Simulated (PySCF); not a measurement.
Excited-state calculation of CH$_{6}$OSSi

System: CH$_{6}$OSSi.
Method: TDDFT PBE0/def2-SVPD, vertical, gas phase, core orbitals frozen in the response (PySCF 2.14.0).

The geometry comes from this level: GFN2-xTB.

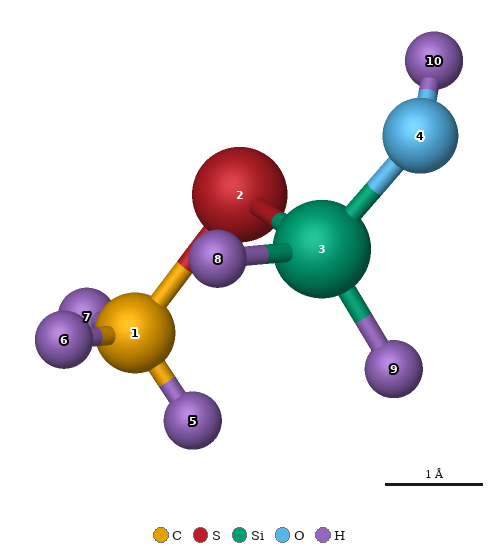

The structure (ball-and-stick view, seen at a tilt; atoms are numbered from 1 in the order of the input).

Summary

| quantity | value |
| --- | --- |
| outcome | converged |
| total energy | −804.000178 hartree |
| HOMO | −6.88 eV |
| LUMO | −0.43 eV |
| dipole moment | 1.17 D |
| mean polarisability | 63.92 a.u. |
| lowest singlet excitation | 5.03 eV |
| hardware | 1 CPU thread, shared host |
| wall time | 11 s |
| peak memory | 0.59 GiB |

The input
```
{"job": {"kind": "uv", "xc": "PBE0", "basis": "def2-SVPD", "nstates": 6, "ntriplets": 2}, "charge": 0, "multiplicity": 1}
C     -1.775903     0.438168    -0.063748
S     -0.143826     0.966925    -0.658014
Si     1.088414    -0.519131     0.284873
O      2.620266    -0.217516    -0.128363
H     -1.978817    -0.571301    -0.407166
H     -1.800330     0.482541     1.020495
H     -2.503816     1.126008    -0.480602
H      0.945521    -0.388410     1.727970
H      0.703627    -1.827879    -0.223973
H      2.853747     0.515247    -0.692654
```

The first line tells a small driver script what to run in PySCF; the rest is the geometry in Å.

Command:
```bash
OMP_NUM_THREADS=1 python <driver script> task.json out
```

What the program printed
```
coarse grid: 9144 points
cycle   1  E = -803.8234470444  dE =  2.644e-01  |g| = 6.557e-01  |ddm| = 3.629e+00
cycle   2  E = -803.7010428129  dE =  1.224e-01  |g| = 1.031e+00  |ddm| = 1.570e+00
cycle   3  E = -803.9067991601  dE = -2.058e-01  |g| = 7.279e-02  |ddm| = 9.306e-01
cycle   4  E = -803.9079129762  dE = -1.114e-03  |g| = 3.005e-02  |ddm| = 1.456e-01
cycle   5  E = -803.9081709720  dE = -2.580e-04  |g| = 5.801e-03  |ddm| = 5.606e-02
cycle   6  E = -803.9081804848  dE = -9.513e-06  |g| = 1.755e-03  |ddm| = 1.065e-02
final grid: 78320 points
cycle   7  E = -804.0001585853  dE = -1.138e-05  |g| = 8.986e-03  |ddm| = 4.677e-02
cycle   8  E = -804.0001412276  dE =  1.736e-05  |g| = 1.230e-02  |ddm| = 2.382e-02
cycle   9  E = -804.0001781878  dE = -3.696e-05  |g| = 8.163e-04  |ddm| = 1.356e-02
cycle  10  E = -804.0001783389  dE = -1.511e-07  |g| = 1.808e-04  |ddm| = 1.178e-03
cycle  11  E = -804.0001783463  dE = -7.429e-09  |g| = 5.558e-05  |ddm| = 2.701e-04
cycle  12  E = -804.0001783471  dE = -8.090e-10  |g| = 1.230e-05  |ddm| = 9.596e-05
```

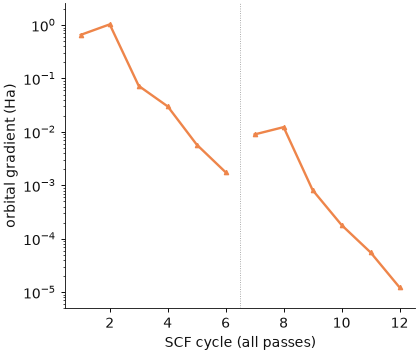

Convergence of the self-consistent field: orbital gradient against the SCF cycle. The dotted line marks the change from a coarse to the final integration grid. The first 6 cycles use a coarse grid, the final grid takes over at cycle 7, and the field converges after 12 cycles in all.

```
converged SCF energy = -804.0001783471

Static polarisability (au): isotropic 63.918, principal 54.494 61.837 75.425

Singlet excitations
state   eV       nm        f      main configurations
  1   5.0333    246.3   0.00012   H->L 0.97
  2   6.0969    203.4   0.02685   H->L+1 0.96
  3   6.6069    187.7   0.00912   H->L+2 0.91
  4   6.8037    182.2   0.00030   H->L+3 0.67, H->L+4 0.20
  5   6.8351    181.4   0.01683   H-1->L 0.94
  6   6.9710    177.9   0.00042   H->L+4 0.66, H->L+3 0.22

Triplet excitations (Tamm-Dancoff, eV): 4.7464 5.8411
```

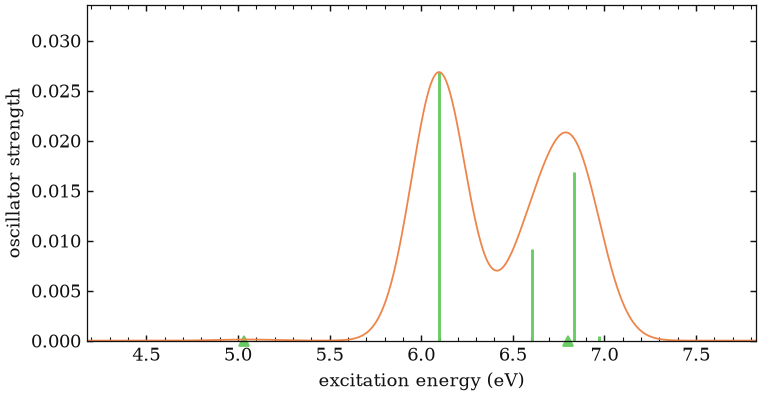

Computed excitations as sticks (degenerate states added up, dark ones marked on the axis), with a Gaussian envelope of 0.35 eV full width at half maximum, scaled to the tallest. Of the 6 states the lowest lies at 5.03 eV (f = 0.000); the strongest line is at 6.10 eV, or 203 nm (f = 0.027).

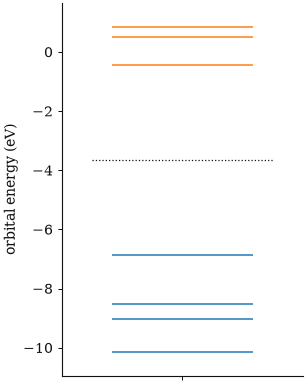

Orbital energies near the frontier; the dotted line parts filled from empty levels, and levels within 0.02 eV of each other stand side by side. Highest filled −6.88 eV, lowest empty −0.43 eV, 6.45 eV apart.

Hardware: one thread of Arm Neoverse V2. The machine was shared with other jobs.
